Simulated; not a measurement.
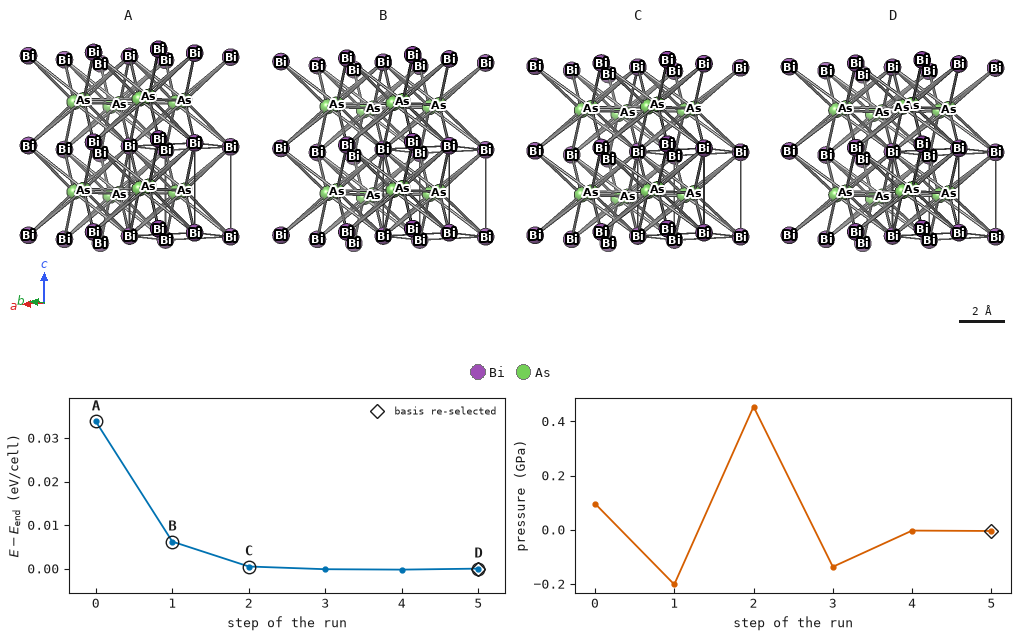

Frames of a relaxation of solid BiAs$_{2}$ (a generated structure, set up in P6/mmm), marked on the history of the run. The picture is a ball-and-stick view of the cell of the calculation, repeated 2 × 2 × 2 with one cell outlined, seen from a free direction.

Computed with DFT PBE, scalar-relativistic, plane waves, PAW. Settings: plane-wave cutoff 420 eV; k-point mesh 12 × 12 × 12; occupations gaussian; smearing width 0.1 eV; no spin polarisation; cell and atoms relaxed; force threshold 0.01 eV/Å; at most 80 steps.

Describe the path.

Answer. After 4 accepted moves (5 points after the start) the energy has fallen by 33.8 meV per cell of the calculation. All forces vanish by symmetry, so only the cell relaxes. Pressure: 0.10 GPa at the start and 0.00 GPa at the end. The SCF was repeated once at an unchanged geometry on a basis and grid sized afresh for the cell, which shifted the energy by 0.2 meV per cell of the calculation at most. No atom moves by more than 0.005 Å relative to the cell. The drawn cell changes as follows: a = b 4.601 → 4.693 Å (+2.0 %), c 4.036 → 3.790 Å (−6.1 %); the volume changes by −2.3 %. Among the contacts that change: As–As 2.656 → 2.710 Å, As–Bi 3.336 → 3.307 Å. The space group stays P6/mmm (No. 191). The run took 74 s on 1 thread of Arm Neoverse V2 (shared host), peak memory 0.49 GiB. Energy changes below include the shifts from bases selected anew. From step 0 to 1: volume −0.9 %, energy −27.6 meV per cell of the calculation. From step 1 to 2: volume −1.9 %, energy −5.7 meV per cell of the calculation. From step 2 to 5: volume +0.6 %, energy −0.5 meV per cell of the calculation.
